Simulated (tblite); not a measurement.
# Run report: RuNHO3, frequency calculation

System: RuNHO3 (RuO3(NH)).
Method: GFN2-xTB harmonic vibrations, gas phase (tblite 0.8.0).

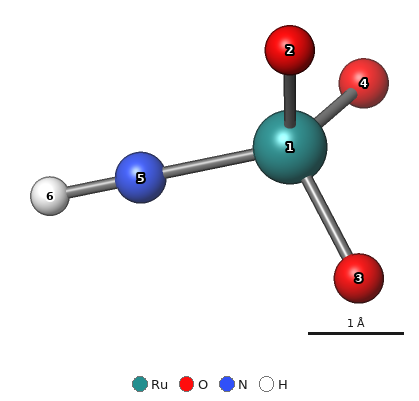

*The structure (ball-and-stick view, seen at a tilt; atoms are numbered from 1 in the order of the input). Sticks mark near contacts.*

Bond lengths as drawn: H–N 1.01 Å, N–Ru 1.67 Å and O–Ru 1.62 Å.

**Input file**
```
{"job": {"kind": "ir", "xc": "GFN2-xTB", "basis": "xTB"}, "charge": 0, "multiplicity": 1}
Ru     0.219100     0.377532     0.140257
O      0.200307     0.401073     1.756034
O      1.745550     0.346405    -0.389804
O     -0.537618     1.684038    -0.436108
N     -0.570195    -0.987626    -0.394552
H     -1.050899    -1.817443    -0.718976
```

The first line tells a small driver script what to run in tblite; the rest is the geometry in Å.

Machine: 1 CPU thread, shared host.

Run as:
```bash
OMP_NUM_THREADS=1 python <driver script> task.json out
```

**What the program printed**
```
mode    cm-1     km/mol
  1     292.5      1.92
  2     293.0      1.94
  3     301.6     10.73
  4     302.0     10.58
  5     321.5     26.16
  6     429.1    195.19
  7     429.9    195.24
  8     777.8     22.73
  9     843.7    106.71
 10     843.8    106.75
 11     980.2     87.31
 12    3406.5    117.35
ZPE 55.158  H(298)-E 72.714  G(298)-E -19.881 kJ/mol  S 310.56 J/(mol K)
```

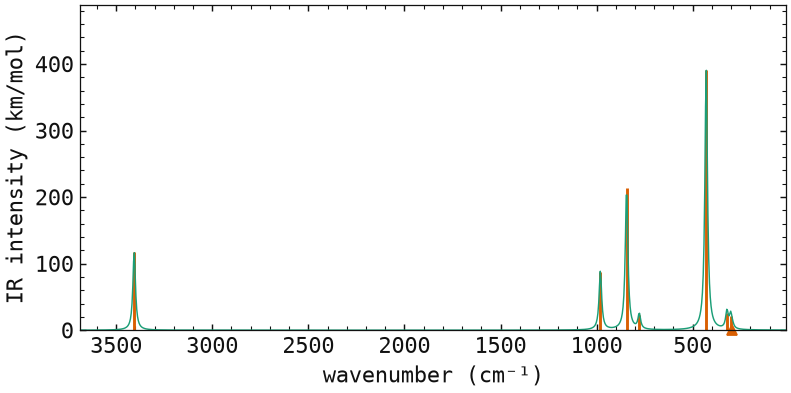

*Harmonic infrared spectrum, unscaled: sticks (degenerate modes added up, dark ones marked on the axis) with a Lorentzian envelope of 16 cm⁻¹ full width, scaled to the tallest stick.*

12 modes from 292 to 3406 cm⁻¹, none imaginary. The strongest line is at 430 cm⁻¹ (390 km/mol). All modes, in cm⁻¹ (km/mol): 292 (1.9), 293 (1.9), 302 (10.7), 302 (10.6), 322 (26), 429 (195), 430 (195), 778 (23), 844 (107), 844 (107), 980 (87), 3406 (117).

**Summary**

```json
{"quantity": "outcome", "value": "converged"}
{"quantity": "total energy", "value": "−505.9033 eV"}
{"quantity": "zero-point energy", "value": "13.1830 kcal/mol"}
{"quantity": "peak memory", "value": "0.18 GiB"}
```

Timing: the GFN2-xTB harmonic vibrations run behind this (6 atoms in its input) took 0.1 s of wall time on one thread of Intel Xeon 6975P-C. The machine was shared, so the time is rough.
